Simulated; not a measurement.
# Group exchange: C2H4O2 + C4H12Si → C2H6O2Si + C4H10

Gas-phase species: C2H4O2 (acetic acid) `CC(=O)O`, singlet; C4H12Si `CC(C)(C)[SiH3]`, singlet; C2H6O2Si `CC(=O)O[SiH3]`, singlet; C4H10 (isobutane) `CC(C)C`, singlet. The partners trade H for SiH3: O–H and C–SiH3 bonds give way to O–SiH3 and C–H.

Shapes, held fixed at every level: PBE0-D4/def2-TZVP. Flexible molecules stand in one conformer, not always the lowest. Programs: an electronic-structure code. Electronic energies: no zero-point or thermal term.

| level | kind | ΔE (kJ/mol) | less CCSD(T)/CBS estimate |
| --- | --- | --- | --- |
| HF/def2-TZVPP | Hartree–Fock | -121.8 | -26.5 |
| SPW92/def2-TZVPP | LDA | -79.4 | +15.9 |
| PBE0-D4/def2-TZVPP | global hybrid | -85.9 | +9.4 |
| MP2/def2-TZVPP | perturbation theory | -93.5 | +1.8 |
| CCSD(T)/def2-SVP | coupled cluster or CI | -89.0 | +6.3 |
| CCSD/def2-SVP | coupled cluster or CI | -91.7 | +3.6 |
| CCSD(T)/def2-TZVPP | coupled cluster or CI | -95.0 | +0.3 |
| CCSD(T)/CBS estimate | coupled cluster or CI | -95.3 | 0.0 |

The highest level, CCSD(T)/CBS estimate, gives ΔE = -95.3 kJ/mol; the levels span -121.8 to -79.4. The column of differences is taken from that level and isn't an error. No measured value is set beside it here. The CBS estimate extrapolates MP2 from def2-TZVPP and def2-QZVPP and adds CCSD(T) − MP2 in the triple-zeta set, cores frozen.

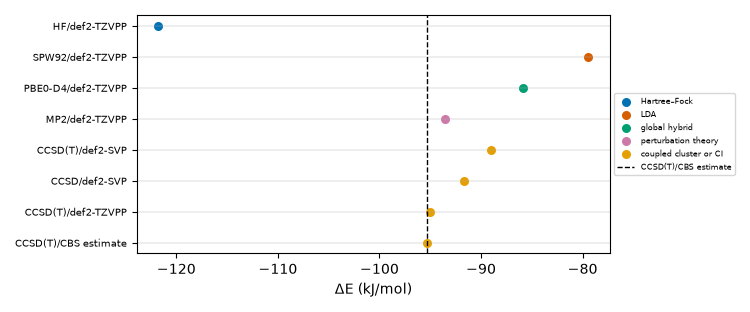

The values of the table, level by level.

Cost: 23 timed runs behind this (inputs of 8 to 17 atoms) took 0.55 s to 4.3 min of wall time each (median 4.6 s), on 2 to 4 threads of Intel Xeon 6975P-C (where recorded). Among them: PBE0-D4/def2-TZVPP single point (4 runs), 1.1 to 2.8 s each; CCSD(T)/def2-TZVPP single point (4 runs), 15 s to 4.3 min each. Each time covers all that its run computed. Some hosts were shared, so the times are rough. The program was a development build.
